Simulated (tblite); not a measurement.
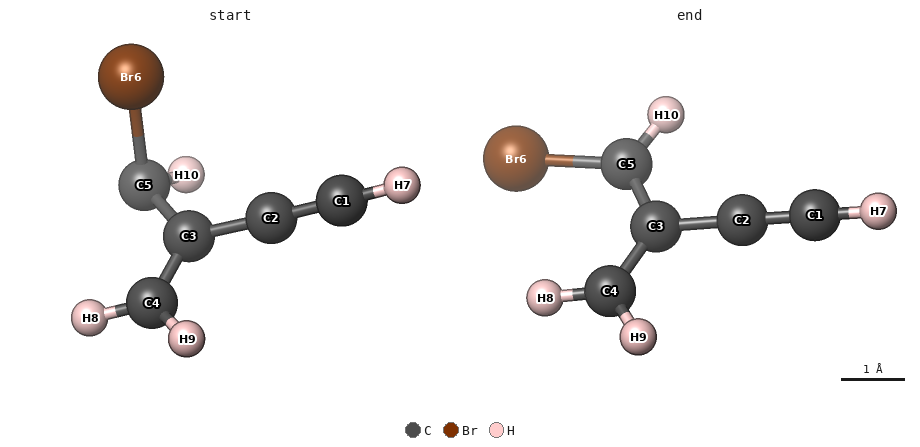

The structure of C₅H₄Br (multiplicity 2) before (left) and after (right) a relaxation, at one scale.

A ball-and-stick model, seen at a tilt.

The calculation used GFN2-xTB geometry optimisation, gas phase in tblite. 

Summarise the run.

Answer. After 106 geometry steps the energy has fallen by 114.8 kJ/mol. Br6 moves most after the best rigid fit: 2.11 Å. By element the largest moves are Br 2.11 Å, H 1.28 Å, C 0.56 Å. Near-neighbour distances that change, for instance: C3–C5 1.490 → 1.392 Å, C5–Br6 1.932 → 1.866 Å, C3–C4 1.330 → 1.370 Å, C5–H10 1.112 → 1.076 Å. Bond angles that change, for instance: C3–C5–Br6 104.8° → 123.4°, C3–C5–H10 109.2° → 122.0°, Br6–C5–H10 105.4° → 114.6°. Cost: 0.4 s on 1 thread of Arm Neoverse V2, with other jobs on the host.
